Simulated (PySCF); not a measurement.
**C2H8BN: geometry relaxation**

System: C2H8BN, SMILES BN(C)C.
Method: PBE0-D3(BJ)/def2-SVP geometry optimisation, gas phase (PySCF 2.14.0).

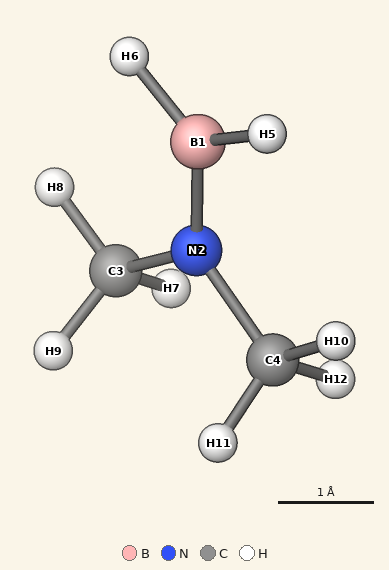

Figure 1. The starting structure (ball-and-stick view, seen at a tilt; atoms are numbered from 1 in the order of the input). Bond lengths as drawn: B–H 1.18 to 1.20 Å, B–N 1.35 Å, C–H 1.07 to 1.12 Å and C–N 1.43 Å.

## Input file
```
{"job": {"xc": "PBE0", "basis": "def2-SVP", "d3": "d3bj", "grid": 1, "shake": 0.01, "kind": "geom"}, "charge": 0, "multiplicity": 1}
B     -0.818830     1.145050     0.671470
N     -0.117240     0.151240     0.084090
C      1.307730     0.044950     0.141420
C     -0.658280    -0.933030    -0.666100
H     -2.009240     1.167210     0.551640
H     -0.280830     2.018090     1.254370
H      1.632440    -0.891160     0.636620
H      1.752910     0.885450     0.709590
H      1.758680     0.060700    -0.837140
H     -1.774640    -0.832220    -0.683910
H     -0.316040    -0.949660    -1.679420
H     -0.436960    -1.894880    -0.191660
```

The first line tells a small driver script what to run in PySCF; the rest is the geometry in Å.

Machine: 1 CPU thread, shared host.

Launch command:
```bash
OMP_NUM_THREADS=1 python <driver script> task.json out
```

## Log
```
step   0  E = -160.32912533  max force = 0.044848
step   1  E = -160.33435645  max force = 0.006709
step   2  E = -160.33449178  max force = 0.001373
step   3  E = -160.33449605  max force = 0.000532
step   4  E = -160.33450096  max force = 0.000178
optimisation converged
```

## Trajectory as extended XYZ (Å, eV, eV/Å), 5 frames, from step=0 to step=4
```
12
Properties=species:S:1:pos:R:3:forces:R:3 step=0 energy=-4362.77772
B    -0.8188    1.1450    0.6715   -1.2939   0.9772   0.3064
N    -0.1172    0.1512    0.0841    1.3804  -1.0797  -0.6406
C     1.3077    0.0449    0.1414    0.7474   0.4522   1.3105
C    -0.6583   -0.9330   -0.6661   -2.3062  -0.0406   0.8612
H    -2.0092    1.1672    0.5516   -0.3743  -0.0831  -0.0109
H    -0.2808    2.0181    1.2544    0.4897   0.4480   0.4066
H     1.6324   -0.8912    0.6366   -0.0959   0.0275  -0.0600
H     1.7529    0.8854    0.7096   -0.2375  -0.2157  -0.1086
H     1.7587    0.0607   -0.8371    0.2819  -0.0550  -0.9264
H    -1.7746   -0.8322   -0.6839    0.6771  -0.1278  -0.0799
H    -0.3160   -0.9497   -1.6794    0.5360  -0.0136  -1.1016
H    -0.4370   -1.8949   -0.1917    0.1951  -0.2894   0.0433
12
Properties=species:S:1:pos:R:3:forces:R:3 step=1 energy=-4362.92007
B    -0.7833    1.2083   -0.1858    0.1828  -0.1531  -0.0768
N    -0.0386    0.1863   -0.7783   -0.1909   0.1900   0.1597
C     1.4026    0.1104   -0.6934   -0.1094  -0.1057  -0.3264
C    -0.6480   -0.8957   -1.5170    0.3450   0.0305  -0.2873
H    -1.9850    1.1957   -0.2926   -0.0797  -0.0041  -0.0185
H    -0.2075    2.0800    0.4225    0.0253   0.0146   0.0087
H     1.7209   -0.8303   -0.2139    0.0358  -0.0355   0.0507
H     1.7859    0.9543   -0.1155    0.0684   0.1000   0.0888
H     1.8605    0.1340   -1.7036   -0.0414   0.0046   0.1359
H    -1.7342   -0.7777   -1.5350   -0.1294   0.0169   0.0253
H    -0.2792   -0.9146   -2.5669   -0.0890  -0.0202   0.2327
H    -0.4000   -1.8719   -1.0656   -0.0174  -0.0381   0.0073
12
Properties=species:S:1:pos:R:3:forces:R:3 step=2 energy=-4362.92375
B    -0.7844    1.2078   -0.1847    0.0479  -0.0204  -0.0230
N    -0.0409    0.1891   -0.7753   -0.0506   0.0130   0.0323
C     1.3992    0.1088   -0.6969   -0.0029   0.0196  -0.0295
C    -0.6423   -0.8939   -1.5177    0.0116   0.0021  -0.0706
H    -1.9889    1.1962   -0.2972   -0.0027  -0.0016   0.0015
H    -0.2072    2.0799    0.4238    0.0031  -0.0015   0.0026
H     1.7196   -0.8323   -0.2152    0.0021   0.0075   0.0133
H     1.7898    0.9535   -0.1163    0.0115  -0.0121   0.0022
H     1.8552    0.1324   -1.7036   -0.0092   0.0042   0.0174
H    -1.7329   -0.7765   -1.5340    0.0075  -0.0158   0.0043
H    -0.2763   -0.9143   -2.5614   -0.0087   0.0050   0.0390
H    -0.3968   -1.8719   -1.0666   -0.0097   0.0000   0.0106
12
Properties=species:S:1:pos:R:3:forces:R:3 step=3 energy=-4362.92386
B    -0.7811    1.2077   -0.1850   -0.0274   0.0005  -0.0024
N    -0.0440    0.1867   -0.7763    0.0009   0.0153   0.0197
C     1.3962    0.1114   -0.6962    0.0181  -0.0174  -0.0036
C    -0.6432   -0.8966   -1.5207   -0.0014   0.0043   0.0087
H    -1.9864    1.2015   -0.2937    0.0029   0.0008   0.0001
H    -0.1980    2.0762    0.4234   -0.0045  -0.0015  -0.0022
H     1.7193   -0.8274   -0.2115    0.0017   0.0028   0.0008
H     1.7856    0.9568   -0.1153   -0.0080  -0.0115  -0.0069
H     1.8531    0.1356   -1.7015    0.0053  -0.0010  -0.0098
H    -1.7341   -0.7824   -1.5388    0.0077   0.0002   0.0035
H    -0.2749   -0.9166   -2.5617    0.0075   0.0039  -0.0115
H    -0.3985   -1.8742   -1.0678   -0.0029   0.0036   0.0038
12
Properties=species:S:1:pos:R:3:forces:R:3 step=4 energy=-4362.92400
B    -0.7836    1.2081   -0.1850   -0.0016   0.0055   0.0055
N    -0.0434    0.1883   -0.7745    0.0037  -0.0080  -0.0008
C     1.3971    0.1098   -0.6971    0.0014   0.0017   0.0053
C    -0.6420   -0.8947   -1.5196   -0.0022  -0.0041   0.0055
H    -1.9886    1.1990   -0.2955    0.0023   0.0001  -0.0010
H    -0.2036    2.0780    0.4241   -0.0010   0.0008  -0.0008
H     1.7192   -0.8293   -0.2125   -0.0019   0.0003  -0.0005
H     1.7894    0.9540   -0.1173   -0.0017   0.0032   0.0010
H     1.8523    0.1328   -1.7034    0.0002  -0.0008  -0.0049
H    -1.7326   -0.7810   -1.5383   -0.0023   0.0018   0.0002
H    -0.2723   -0.9142   -2.5602    0.0039  -0.0005  -0.0091
H    -0.3978   -1.8721   -1.0659   -0.0010  -0.0001  -0.0005
```

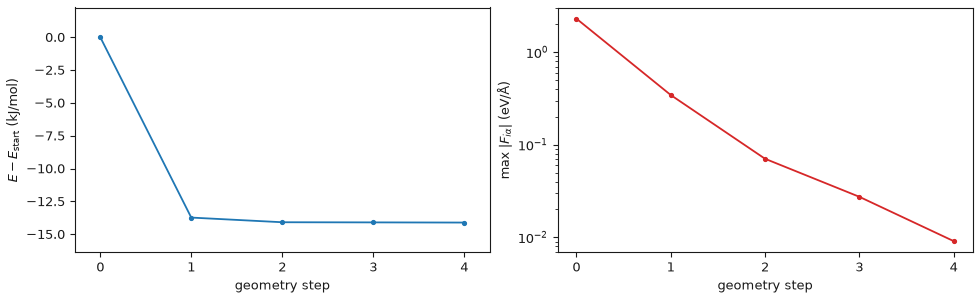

Figure 2. Progress of the relaxation, step by step (steps are counted from 0).

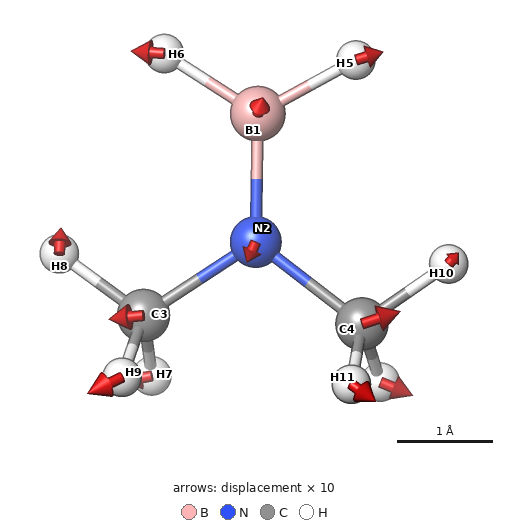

Figure 3. The starting structure with the displacements as red arrows, magnified 10 times (ball-and-stick view, seen at a tilt). The two geometries are laid on each other by the best rigid fit. The energy falls by 14.1 kJ/mol in 4 geometry steps. Largest force component: 2.3 eV/Å at the start, 0.0091 eV/Å at the end. The largest moves after the best rigid fit, 0.044 Å, are those of C4 and H9. Largest moves by element: C 0.044 Å, H 0.043 Å, B 0.025 Å, N 0.024 Å. Distances before and after: B1–N2 1.351 → 1.391 Å, C4–H11 1.070 → 1.104 Å, B1–H6 1.180 → 1.210 Å, C3–H9 1.078 → 1.105 Å. Among the angles that change: C3–N2–C4 110.0° → 113.6°, B1–N2–C4 126.3° → 123.2°, H5–B1–H6 119.3° → 121.9°. (Atoms are counted from 1 in the order of the input.)

## Results in brief

```tsv
quantity	value
outcome	converged
total energy	−160.334501 hartree
dipole moment	2.13 D
point group	C2v
wall time	14 s
peak memory	0.39 GiB
```

Hardware: one thread of Arm Neoverse V1. The machine was shared with other jobs.
